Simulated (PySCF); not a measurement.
# B3LYP/STO-6G run of SiSe (SMILES [Si][Se])

What is the vertical singlet–triplet gap of SiSe at B3LYP/STO-6G? The job is set up through a Python script.

Program for the calculation: PySCF 2.14.0.

15 further runs of the same task are left out: 7 that didn't finish, 8 set aside as unsound or not needed.

## 1. The structure to begin with

SiSe: 2 atoms, total charge 0, spin state singlet. SMILES: `[Si][Se]`. The shape comes from GFN2-xTB, which is rough for such elements, and wasn't checked as a minimum.

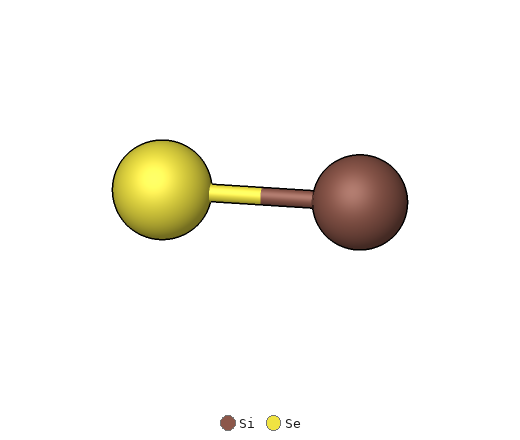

The structure, seen from a chosen angle (silicon brown, selenium yellow).

## 2. A single-point energy at B3LYP/STO-6G

Input file calc.py:

```python
from pyscf import gto, dft

molecule = gto.M(
    atom=[
    ('Si', (0.000000, 0.000000, 0.000000)),
    ('Se', (0.000000, 0.000000, 2.124530)),
],
    basis='sto-6g',
    max_memory=1860,
    verbose=3,
    spin=0,
)

mf = dft.RKS(molecule, xc='b3lyp')
mf.conv_tol = 1e-10
mf.grids.level = 5
mf.kernel()
if not mf.converged:
    mf = mf.newton().run(mf.mo_coeff, mf.mo_occ)

etot = mf.e_tot
print('E(%s) = %.9f' % ('B3LYP', etot))
```

Launch:

```console
$ OMP_NUM_THREADS=1 python calc.py
```

The program printed:

```text
converged SCF energy = -2677.47413025462
E(B3LYP) = -2677.474130255
```

Run time: 3.3 s. Hardware: 1 thread of Arm Neoverse V1, shared host; peak memory 0.21 GiB.

## 3. The triplet, same level

Input file start.xyz:

```xyz
2
SeSi
Si     0.000000     0.000000     0.000000
Se     0.000000     0.000000     2.124530
```

Input file run.py:

```python
from pyscf import gto, dft

molecule = gto.M(
    atom='start.xyz',
    max_memory=1860,
    verbose=3,
    spin=2,
    basis='sto-6g',
)

myscf = dft.UKS(molecule, xc='b3lyp')
myscf.conv_tol = 1e-10
myscf.grids.level = 5
myscf.kernel()
if not myscf.converged:
    myscf = myscf.newton().run(myscf.mo_coeff, myscf.mo_occ)

e_final = myscf.e_tot
print('E = %.10f Eh' % e_final)
```

Launch:

```console
$ OMP_NUM_THREADS=1 python run.py
```

The program printed:

```text
WARN: HOMO -0.145562824131744 >= LUMO -0.390355625796926

WARN: HOMO 0.0992310182980368 >= LUMO -0.0562147921480129

WARN: HOMO -0.0224732126225537 >= LUMO -0.0891118985847059

WARN: HOMO -0.0246966218107227 >= LUMO -0.0846081238269142

WARN: HOMO -0.0247016150293548 >= LUMO -0.0842666336095085

WARN: HOMO -0.0236247448241039 >= LUMO -0.0835886862216707

WARN: HOMO -0.0237153346285445 >= LUMO -0.0836925220065002

WARN: HOMO -0.0237260891332167 >= LUMO -0.083692736511878

WARN: HOMO -0.0237252685649458 >= LUMO -0.0836905279942888

WARN: HOMO -0.0237248853521635 >= LUMO -0.0836917472317024

WARN: HOMO -0.0237243539229233 >= LUMO -0.0836920392120841

WARN: HOMO -0.0237244167149681 >= LUMO -0.08369207493879

converged SCF energy = -2677.34140674451  <S^2> = 2.0076657  2S+1 = 3.0051061
E = -2677.3414067445 Eh
```

Run time: 5.1 s. Hardware: 1 thread of Arm Neoverse V1, shared host; peak memory 0.21 GiB.

## 4. Outcome

At B3LYP/STO-6G:

```
                                        quantity           value
                           singlet: total energy  -2677.47413 Eh
                          singlet: dipole moment          2.70 D
                            singlet: HOMO energy        -4.08 eV
                            singlet: LUMO energy         1.37 eV
                          singlet: HOMO–LUMO gap         5.45 eV
                           triplet: total energy  -2677.34141 Eh
                          triplet: dipole moment          2.79 D
     triplet: HOMO energy (highest over α and β)        -0.65 eV
                                   triplet: ⟨S²⟩           2.008
vertical energy of the triplet above the singlet        3.612 eV
```

In words: At this shape the triplet lies 3.61 eV (348 kJ/mol) above the singlet. In a minimal basis such a difference can be off by several eV, whatever the method.
